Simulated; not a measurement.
# Run report: Rh, single-point calculation

- system: Rh (3 atoms in the cell)
- method: DFT, revPBE, plane waves, PAW, no spin polarisation

The structure was built on a prototype by a generator; it need not be a known phase. Figures and captions count atoms from 1; the log counts them from 0 in places.

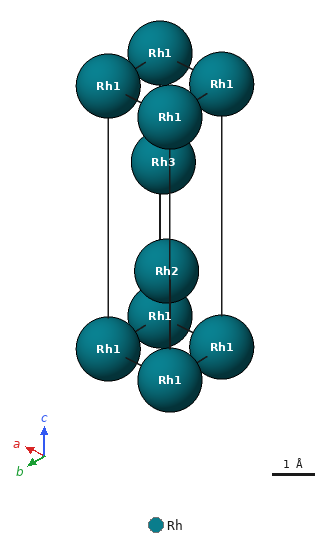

**Figure 1.** The structure (spheres-only view of the cell of the calculation, seen at an oblique angle; atoms are numbered from 1 in the order of the input).

Input file:
```yaml
crystal:
  lattice:
    - [2.7085489982, 0.0, 0.0]
    - [-1.3542744991, 2.3456722398, 0.0]
    - [0.0, 0.0, 6.6319589394]
  atoms:
    - { symbol: Rh, position: [0.0, 0.0, 0.0] }
    - { symbol: Rh, position: [0.3333333333, 0.6666666667, 0.3333333333] }
    - { symbol: Rh, position: [0.6666666667, 0.3333333333, 0.6666666667] }
kpoints:
  mp_grid: { grid: [30, 30, 14] }
hamiltonian:
  xc: revpbe
scf:
  occupations: { method: gaussian, width: 0.1 }
output:
  forces: true
  eigenvalues: true
  stress: true
```

Hardware: 1 thread of Intel Xeon @ 2.50GHz (Skylake/Cascade Lake), 189 GiB of memory available, shared host.

Run as:
```bash
dft run input.yaml --threads 1 --pin off --max-ram 2560MiB --backend cpu --events-out ev --progress --plain --runs-dir out
```

Output:
```
Engine: dft, x86_64-unknown-linux-gnu
Pseudopotentials: kind: paw
Pseudopotential: Rh, paw, valence charge 17, recommended cutoff 420 eV (normal), Rh.paw
Functional definition: revPBE
  parameter kappa = 1.245
  parameter beta = 0.06672455060314922
  exchange = pbe_x(kappa = kappa, mu = beta*pi^2/3)
  correlation = pbe_c(beta = beta)
Crystal: 3 atoms, lattice volume = 42.135 Å³
Basis set: ecut = 420 eV, 845 PW (Γ), exchange–correlation on 40×40×90 points (8 copies of the dense FFT grid, shifted against one another)
Bands: 31, of which v1, the nominal top of the filled ones, is band 26 counted from 1 (25 counted from 0)
Symmetry: 36 space group operations
Space group: R-3m (ITA 166), of the structure as read, at distance tolerance 3.5e-5 Å
k-points: 1178 of 12600
Non-local potential: Rh, projectors of the file, l = 0: 3, l = 1: 2, l = 2: 2, l = 3: 1
PAW form: soft (Blöchl's): semilocal exchange-correlation on the pseudo side does not see the compensation charge
PAW frozen core: Rh, regenerated for the run's functional, and the local potential with it (the file was generated under x = pbe(κ = 0.804, μ = 0.2195149727645171), c = pbe(β = 0.06672455060314922))
PAW one-centre angular grid: Rh, 590 points (default); XC on 64 Gauss nodes
Initial density: superposition of atomic densities (neutral atoms: chi_scale 0, normalization atom), corrected by the library's trained network
Initial wavefunctions: pseudopotential atomic-orbital guess
Functional: x = revpbe(κ = 1.245, μ = 0.2195149727645171), c = pbe(β = 0.06672455060314922)
SCF iter   1: F=—  HF=-19224.646920 eV  |F-HF|=—  |Δ(HF+E_count)|=         —  Δρ=4.36e-3  dr2=4.93e-3  ethr=1.77e-3  ⟨swp⟩=5.1  Hψ=122914  notcnv=0
preconditioner: auto → Kerker (q_TF=auto, 2.817 Å⁻¹)  [metal: Δε(μ)=0.001 eV  Ē_g=6.680 eV  σ=0.100 eV  W_gap=0.00  n_scr=10 (ndim 8)  ℏωp=29.7 eV  f_vac=0.000  D(μ)=3.97/eV (n_scr^D=50)]
SCF iter   2: F=—  HF=-19224.648458 eV  |F-HF|=—  |Δ(HF+E_count)|=   1.54e-3  Δρ=2.08e-3  dr2=8.76e-4  ethr=9.67e-6  ⟨swp⟩=2.0  Hψ=61176  notcnv=0
SCF iter   3: F=—  HF=-19224.648608 eV  |F-HF|=—  |Δ(HF+E_count)|=   1.50e-4  Δρ=5.24e-4  dr2=5.06e-5  ethr=1.72e-6  ⟨swp⟩=2.0  Hψ=51178  notcnv=0
SCF iter   4: F=—  HF=-19224.648585 eV  |F-HF|=—  |Δ(HF+E_count)|=   2.38e-5  Δρ=8.55e-5  dr2=1.65e-6  ethr=9.91e-8  ⟨swp⟩=2.0  Hψ=50921  notcnv=0
SCF iter   5: F=—  HF=-19224.648585 eV  |F-HF|=—  |Δ(HF+E_count)|=   2.02e-7  Δρ=2.63e-5  dr2=2.24e-7  ethr=3.24e-9  ⟨swp⟩=2.0  Hψ=66066  notcnv=0
SCF iter   6: F=-19224.648585 eV  HF=-19224.648585 eV  |F-HF|=1.18e-9  |Δ(HF+E_count)|=   4.98e-8  Δρ=4.02e-6  dr2=2.80e-9  ethr=1.96e-10  ⟨swp⟩=5.4  Hψ=123966  notcnv=0
SCF 1 converged in 6 iterations: F = -19224.648585 eV  dr2 = 2.80e-9
  greatest PAW one-centre occupation: 1.000 electrons in one spin orbital (limit 2), on the Rh atom at site 2 (counted from 0), in its partial waves of l = 0
SCF converged after 6 iterations
Free energy (F): -19224.648585 eV
Harris-Foulkes:  -19224.648585 eV  (|F-HF|=1.18e-9)
Internal energy: -19224.628826 eV  (E = F + TS)
E sigma→0 (E₀):  -19224.638706 eV
Entropy (-TS):   -0.019758 eV (-6.586 meV/atom)
Fermi energy:    21.844949 eV
--- Per-component energies (eV) ---
  E_band       = -279.307207
  E_kinetic    = 1718.605337
  E_local      = -4767.291439  (includes V_loc(G=0)·N_el)
  E_nonlocal   = 1061.707253
  E_hartree    = 1677.224301
  E_xc         = -665.801178
  E_vxc        = -835.108375  (∫ρ·V_xc dr)
  E_paw        = -10776.241439  (= ΣΔE_a)
  E_vpaw       = -811.671382  (= ΣTr[D̂ρ^β])
  E_aug_tail   = 0.002715  (compensation charges beyond the density's cutoff)
  E_ewald      = -7472.609789
  E_core_change = -0.224588  (= ΣΔE_core)
  E_smearing   = -0.019758  (= −TS)
  E_closure    = 0.000000  (closes the sum)
  Σ components = -19224.648585   (vs F -19224.648585, Δ=0.00e0)
--- Forces (eV/Å), atoms counted from 1 ---
  atom   1  Rh     0.00000000     0.00000000     0.00000000
  atom   2  Rh     0.00000000     0.00000000     0.00000000
  atom   3  Rh    -0.00000000     0.00000000    -0.00000000
  max |Σ_I F_I| component: 6.48e-28 eV/Å
--- Stress (GPa, compression-positive) ---
        3.240308       0.000000       0.000000
        0.000000       3.240308      -0.000000
       -0.000000      -0.000000       3.394319
  P = ⅓ Tr σ = 3.2916 GPa (32.916 kbar)
--- Band table (eV; the first three rows and the last of 1178) ---
  k-point 0: bands = ["-56.9718", "-56.8945", "-56.8945", "-24.9831", "-24.9831", "-24.5391", "-24.5391", "-24.5391", "-24.5391", "-24.4681", "-24.4679", "-24.4679", "14.0654", "16.0657", "16.0657", "18.8704", "18.8704", "18.8748", "19.0484", "19.0484", "19.0484", "19.0484", "19.9415", "19.9415", "20.8820", "20.8820", "21.6179", "21.6179", "21.6179", "21.6179", "34.0761"]
  k-point 1: bands = ["-56.9712", "-56.9015", "-56.8881", "-25.0244", "-24.9379", "-24.5450", "-24.5450", "-24.5328", "-24.5328", "-24.4720", "-24.4684", "-24.4684", "14.0880", "16.0503", "16.0561", "18.8647", "18.8794", "18.8794", "18.9901", "18.9901", "19.1070", "19.1070", "19.5056", "20.4233", "20.8769", "20.8769", "21.4407", "21.4407", "21.7927", "21.7927", "33.3033"]
  k-point 2: bands = ["-56.9695", "-56.9089", "-56.8824", "-25.0609", "-24.8897", "-24.5501", "-24.5501", "-24.5260", "-24.5260", "-24.4837", "-24.4700", "-24.4700", "14.1554", "16.0075", "16.0220", "18.8352", "18.9057", "18.9057", "18.9355", "18.9355", "19.1380", "19.1612", "19.1612", "20.8623", "20.8623", "20.9272", "21.2698", "21.2698", "21.9571", "21.9571", "32.5542"]
  k-point 1177: bands = ["-56.8433", "-56.8433", "-56.8433", "-24.9980", "-24.9980", "-24.9980", "-24.8283", "-24.8283", "-24.8283", "-24.6610", "-24.6610", "-24.6610", "17.4036", "17.4036", "17.4036", "17.5600", "17.5600", "17.5600", "18.6644", "18.6644", "18.6644", "20.4747", "20.4747", "20.4747", "22.2695", "22.2695", "22.2695", "28.8586", "28.8586", "28.8586", "30.2560"]
```

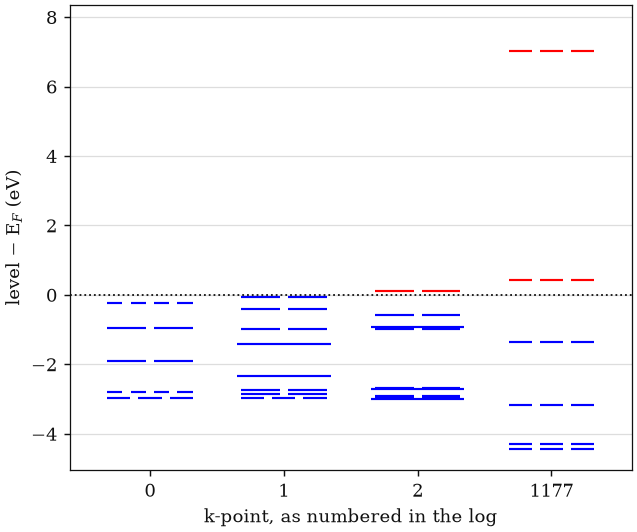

**Figure 2.** Kohn–Sham levels near the Fermi level (dotted) at the few k-points that the log prints; levels within 0.02 eV of each other stand side by side. The system is metallic on the full mesh.

Key numbers:

- outcome: converged
- space group (tolerance 0.01 Å): Fm-3m (225)
- electrons treated: 51
- free energy: −19224.6486 eV
- Fermi energy: 21.845 eV
- gap on the k-point mesh: none (metallic)
- pressure: 3.29 GPa
- largest force (length of the vector): under 0.001 eV/Å
- wall time: 2.1 min
- peak memory: 1.2 GiB

Settings chosen away from the usual ones: hamiltonian.xc set to revpbe (from pbe); basis.ecutwfc removed.
